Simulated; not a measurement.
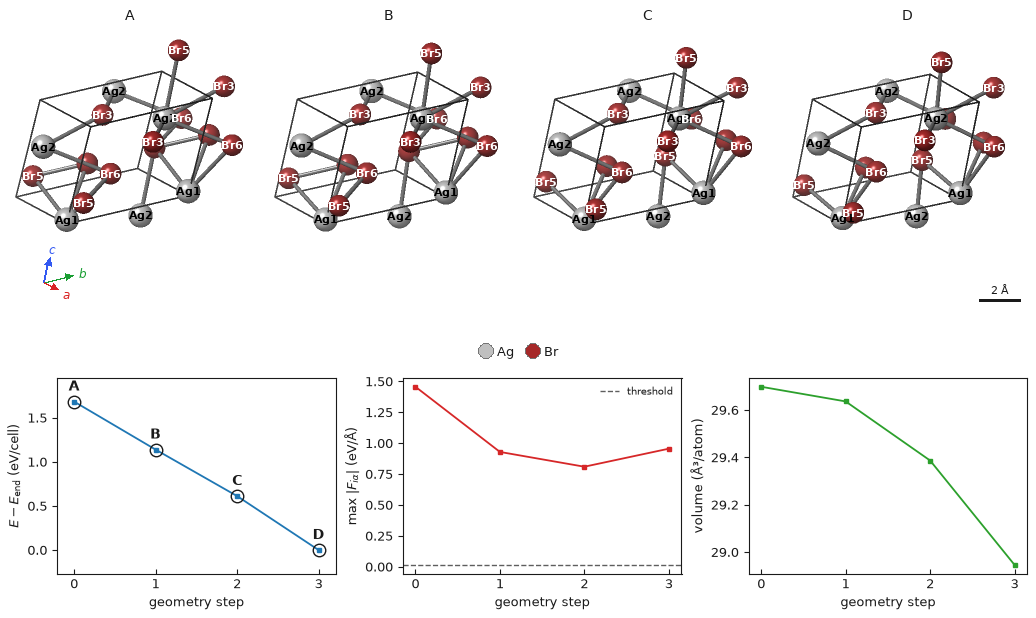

Frames of a relaxation of solid AgBr₂ (built on the cubic Laves (C15)_227 type) (coarse preliminary run), marked on the history of the run. A ball-and-stick model of the cell of the calculation, reduced to other axes, seen slightly off an axis. Lengths and directions refer to the drawn axes.

Method: DFT PBE, scalar-relativistic, plane waves, PAW. Settings: plane-wave cutoff 420 eV; k-point mesh 6 × 6 × 6; occupations gaussian; smearing width 0.1 eV; no spin polarisation; cell and atoms relaxed; force threshold 0.015 eV/Å; at most 120 steps.

**What happens along the run?**

The run was cut off at its time limit before the relaxation converged, so the last structure is only a point on the way. After 3 geometry steps the energy has fallen by 1.684 eV per cell of the calculation. Largest force component: 1.5 eV/Å at the start, 0.96 eV/Å at the end. The pressure goes from 0.81 to −0.50 GPa. A Br atom moves most relative to the cell: 0.55 Å roughly along [3 −2 −2]. By element the largest moves are Br 0.55 Å, Ag 0.17 Å. Cell: a 6.190 → 6.082 Å (−1.7 %), b 6.208 → 5.981 Å (−3.7 %), c 6.285 → 6.261 Å (−0.4 %), α 62.9° → 66.2°, β 62.0° → 63.5°, γ 61.0° → 61.5°. Volume −2.5 %. Among the contacts that change: Ag–Br 3.419 → 2.837 Å, Br–Br 3.423 → 2.874 Å, Ag–Br 3.691 → 3.244 Å, Br–Br 2.781 → 3.192 Å. The space group stays P1 (No. 1). The run took 7.4 min on 1 thread of Arm Neoverse V1, with other jobs on the host, peak memory 0.8 GiB. From step 0 to 1: a Br atom moves most (0.20 Å), volume −0.2 %, energy −0.545 eV per cell of the calculation. From step 1 to 2: a Br atom moves most (0.19 Å), volume −0.8 %, energy −0.527 eV per cell of the calculation. From step 2 to 3: a Br atom moves most (0.19 Å), volume −1.5 %, energy −0.612 eV per cell of the calculation.
